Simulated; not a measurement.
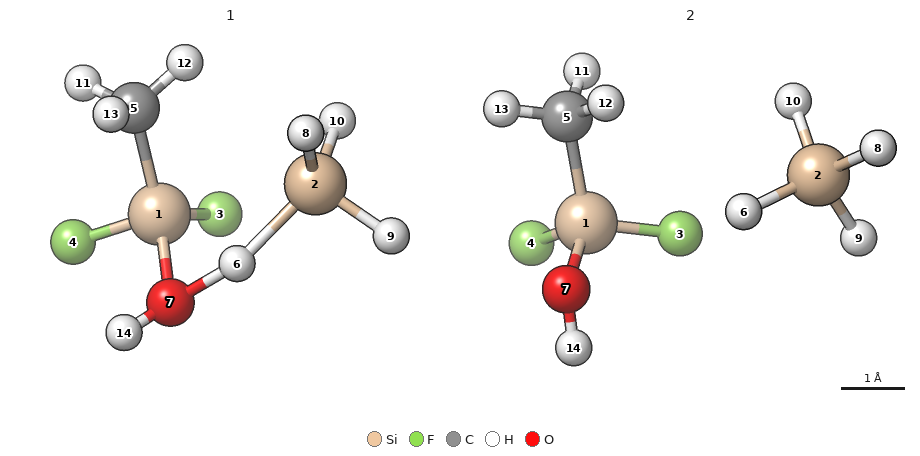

Two geometries of CH$_{8}$F$_{2}$OSi$_{2}$ (started from a transition state, displaced along its imaginary mode), drawn at one scale. One is the start of a relaxation, the other its converged end. The picture is a ball-and-stick view, seen at a tilt.

Method: RKS PBE0-D4/def2-TZVP. (force threshold 0.005 eV/Å; at most 200 steps)

**Which one is relaxed?**

Structure 2 is the relaxed one. H8 moves most after the best rigid fit: 1.82 Å. Largest moves by element: H 1.82 Å, O 1.07 Å, F 0.77 Å, Si 0.74 Å, C 0.47 Å. Among the contacts that change: H6–O7 1.332 → 3.334 Å, Si1–H6 2.048 → 3.481 Å, Si1–Si2 2.930 → 4.180 Å, Si2–H6 1.793 → 1.485 Å. Bond angles that change, for instance: H6–Si2–H10 129.2° → 109.4°, C5–Si1–O7 126.4° → 110.0°, F4–Si1–O7 94.4° → 110.1°. Among other motions, groups turn about Si1–O7 by about 95°, Si1–C5 by about 35°. Over 46 accepted moves (55 points after the start) the energy falls by 218.5 kJ/mol. The largest force component goes from 2.1 to 0.0025 eV/Å. The line search rejected the trial steps at points 8, 13, 16, 28, 29, 35, 36, 39 and more of the run, counted from 0.

Time and hardware: the PBE0-D4/def2-TZVP run behind this (14 atoms in its input) took 74 s on one NVIDIA H100 GPU, with 4 threads of AMD EPYC 7R13. Launch command: `dft run in.yaml --threads 4 --pin off --events-out ev --progress --plain --max-ram 41984MiB --backend cuda --devices 0, --max-vram 37GiB`. The host and GPU were shared with other jobs. The program was a development build.
